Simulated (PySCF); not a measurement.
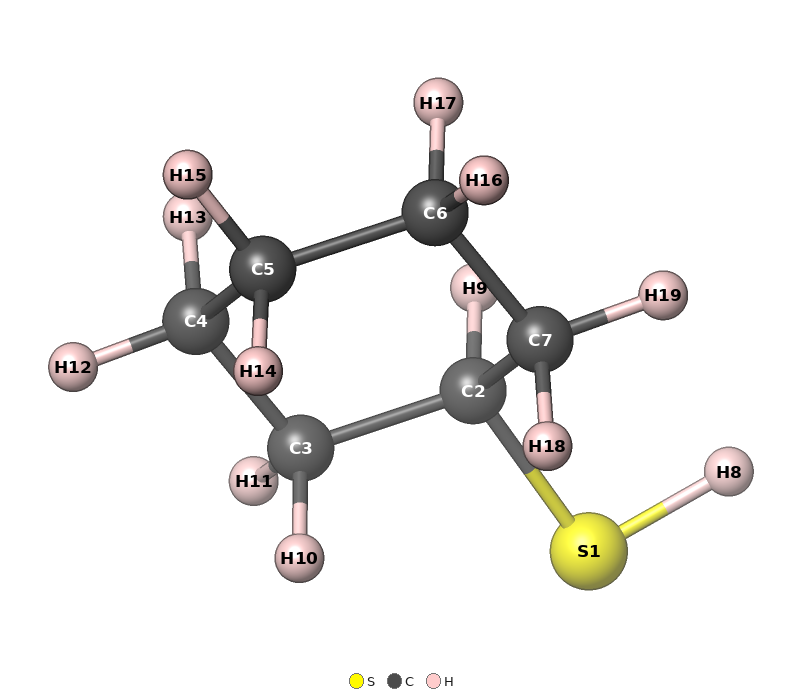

Depth is shown by fading: the farther an atom, the more it takes the colour of the background. The geometry was computed by an optimisation with PBE0-D3(BJ)/def2-SVP. No frequency run is at hand to confirm it as a minimum.

What is the conformation of the ring C2–C3–C4–C5–C6–C7?

Answer. It is a chair (Cremer–Pople θ = 0°, folded into 0 to 90°). The Cremer–Pople amplitude Q is 0.56 Å.

Give the torsion angles round the ring, beginning with the bond from its second to its third atom.

Answer. −55°, 55°, −55°, 55°, −56°, 55°.

Are the substituents other than hydrogen axial or equatorial?

Answer. S1 on C2 is equatorial.

Cost: the PBE0-D3(BJ)/def2-SVP geometry optimisation behind this (19 atoms in its input) took 50 s (wall time) on one thread (processor not recorded).
